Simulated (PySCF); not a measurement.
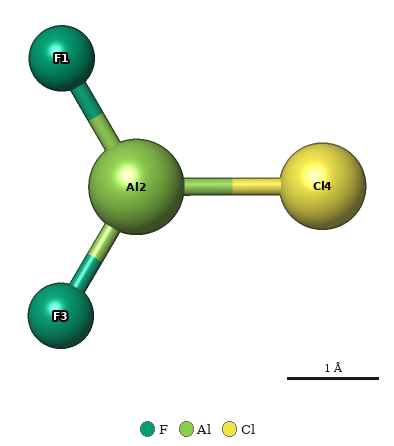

Figure 1. The input geometry (ball-and-stick view, seen at a tilt; atoms are numbered from 1 in the order of the input). Sticks mark near contacts. Bond lengths as drawn: Al–Cl 2.07 Å and Al–F 1.65 Å.

## AlClF2: NMR shielding calculation

- system: AlClF2 (alclf2), SMILES [F][Al]([F])[Cl]
- method: GIAO PBE0/pcSseg-1 NMR shielding, non-relativistic, gas phase (PySCF 2.14.0)

The geometry comes from this level: PBE0-D3(BJ)/ma-def2-SVP. Figures and captions count atoms from 1; the log counts them from 0 in places.

Input:
```
{"job": {"kind": "nmr", "xc": "PBE0", "basis": "pcSseg-1", "pop": false}, "charge": 0, "multiplicity": 1}
F     -0.899992    -1.442559    -0.188843
Al    -0.088061    -0.002272    -0.259495
F     -0.866372     1.335431    -0.845516
Cl     1.880253     0.122310     0.380914
```

The first line tells a small driver script what to run in PySCF; the rest is the geometry in Å.

Run on 1 CPU thread, shared host.

Launch command:
```bash
OMP_NUM_THREADS=1 python <driver script> task.json out
```

Log:
```
coarse grid: 5424 points
cycle   1  E = -901.8841430866  dE =  1.709e-01  |g| = 8.296e-01  |ddm| = 1.992e+00
cycle   2  E = -901.7224985947  dE =  1.616e-01  |g| = 1.355e+00  |ddm| = 1.236e+00
cycle   3  E = -902.0004835579  dE = -2.780e-01  |g| = 5.943e-02  |ddm| = 7.357e-01
cycle   4  E = -902.0012269947  dE = -7.434e-04  |g| = 2.885e-02  |ddm| = 8.747e-02
cycle   5  E = -902.0013923217  dE = -1.653e-04  |g| = 2.916e-03  |ddm| = 2.472e-02
cycle   6  E = -902.0013938032  dE = -1.482e-06  |g| = 6.617e-04  |ddm| = 2.318e-03
final grid: 46848 points
cycle   7  E = -902.0350557586  dE = -3.084e-05  |g| = 3.186e-03  |ddm| = 8.270e-03
cycle   8  E = -902.0350552882  dE =  4.704e-07  |g| = 3.304e-03  |ddm| = 3.819e-03
cycle   9  E = -902.0350569100  dE = -1.622e-06  |g| = 6.628e-04  |ddm| = 2.209e-03
cycle  10  E = -902.0350569654  dE = -5.535e-08  |g| = 1.477e-04  |ddm| = 3.524e-04
cycle  11  E = -902.0350569696  dE = -4.196e-09  |g| = 2.589e-05  |ddm| = 1.471e-04
cycle  12  E = -902.0350569697  dE = -1.587e-10  |g| = 3.788e-06  |ddm| = 2.420e-05
```

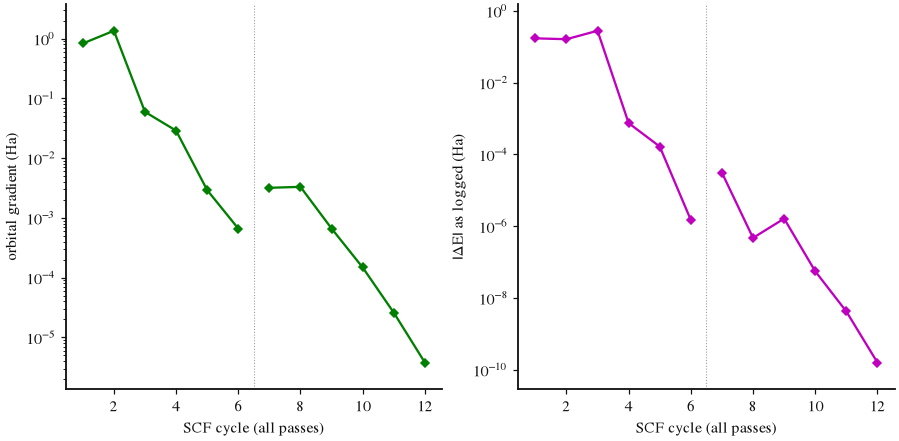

Figure 2. Convergence of the self-consistent field: orbital gradient and size of the energy change against the SCF cycle. The dotted line marks the change from a coarse to the final integration grid. The first 6 cycles use a coarse grid, the final grid takes over at cycle 7, and the field converges after 12 cycles in all.

```
converged SCF energy = -902.0350569697

GIAO shielding tensors (ppm)
atom      isotropic    diamagn.    paramagn.     s11        s22        s33       span
  0 F      347.747     468.246    -120.498    286.303    312.097    444.842    158.539
  1 Al     479.812     792.450    -312.639    405.358    492.014    542.062    136.704
  2 F      347.855     468.179    -120.323    286.409    312.190    444.967    158.558
  3 Cl    1018.477    1148.243    -129.766    965.838    972.342   1117.252    151.414
```

Summary:

- outcome: converged
- total energy: −902.035057 hartree
- HOMO: −10.03 eV
- LUMO: −1.55 eV
- dipole moment: 0.34 D
- isotropic shielding, F: 347.7 to 347.9 ppm
- isotropic shielding, Al: 479.8 ppm
- isotropic shielding, Cl: 1018.5 ppm
- wall time: 2.1 s
- peak memory: 0.37 GiB

Hardware: one thread of Arm Neoverse V1. The machine was shared with other jobs.
